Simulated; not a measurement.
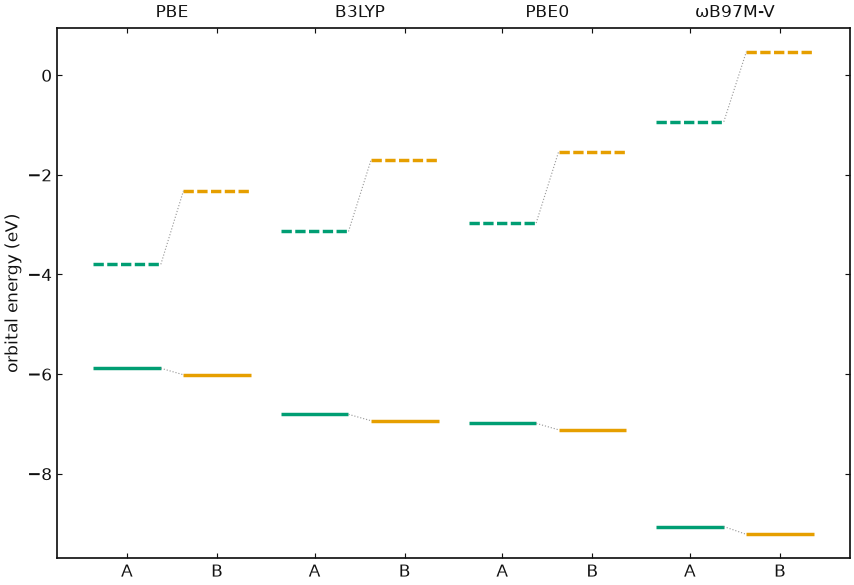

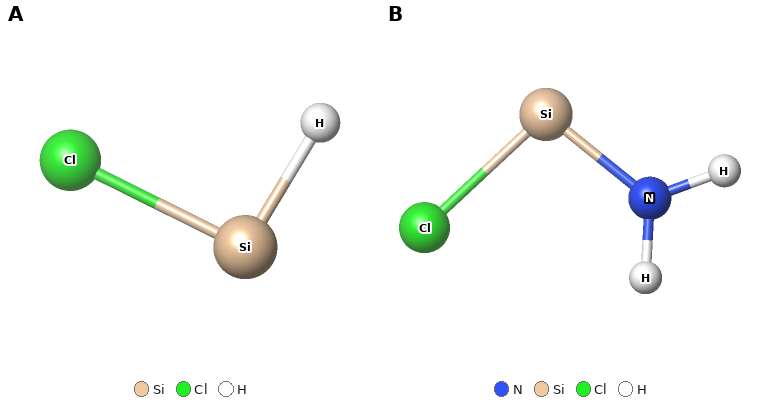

One change: A, SiHCl (SMILES [SiH]Cl), becomes B, SiNH₂Cl (SMILES N[Si]Cl). H on Si is replaced by NH₂. HOMO (solid) and LUMO (dashed) computed in def2-TZVPP at PBE0-D4/def2-TZVP geometries, both minima by their frequencies, gas phase. Empty levels above zero depend strongly on the basis.

**What does the change do to HOMO and LUMO?**

PBE: the HOMO falls by 0.13 eV, the LUMO rises by 1.47 eV, and the separation goes from 2.09 to 3.69 eV. B3LYP: the HOMO falls by 0.13 eV, the LUMO rises by 1.43 eV, and the separation goes from 3.67 to 5.23 eV. PBE0: the HOMO falls by 0.13 eV, the LUMO rises by 1.44 eV, and the separation goes from 4.02 to 5.59 eV. ωB97M-V: the HOMO falls by 0.16 eV, the LUMO rises by 1.41 eV, and the separation goes from 8.13 to 9.69 eV.

**Do the functionals agree on the effect?**

They agree on the direction for both levels; the HOMO shift lies between −0.16 and −0.13 eV and the LUMO shift between 1.41 and 1.47 eV, while the separations themselves differ by up to 6.0 eV between functionals.
